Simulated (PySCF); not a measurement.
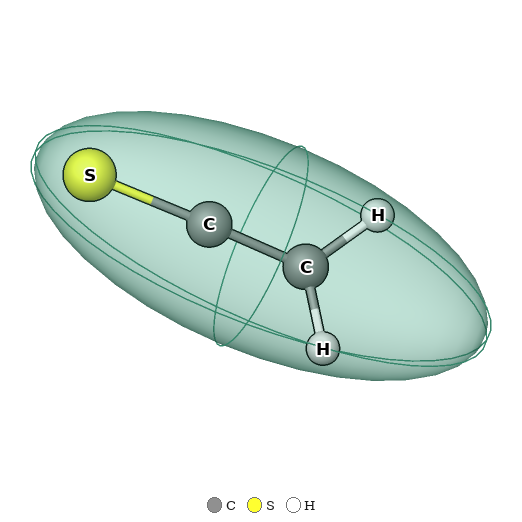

The ellipsoid shows the static dipole polarisability: its half-axes are proportional to the principal values. Geometry: a frame of a GFN2-xTB molecular-dynamics simulation, not a minimum. Method: PBE0/def2-SVPD (PySCF 2.14.0).

Give the principal values, the mean and the anisotropy.

Answer. Principal values 32.7, 32.8, 76.3 bohr³; mean 47.3 bohr³ (7.01 Å³); anisotropy 43.5 bohr³, so the longest axis is 2.33 times the shortest.

The TDDFT PBE0/def2-SVPD run behind this (5 atoms in its input) took 1.4 s of wall time on one thread of Intel Xeon 6975P-C, with a peak memory of 0.35 GiB. The host was shared, so the time is rough.
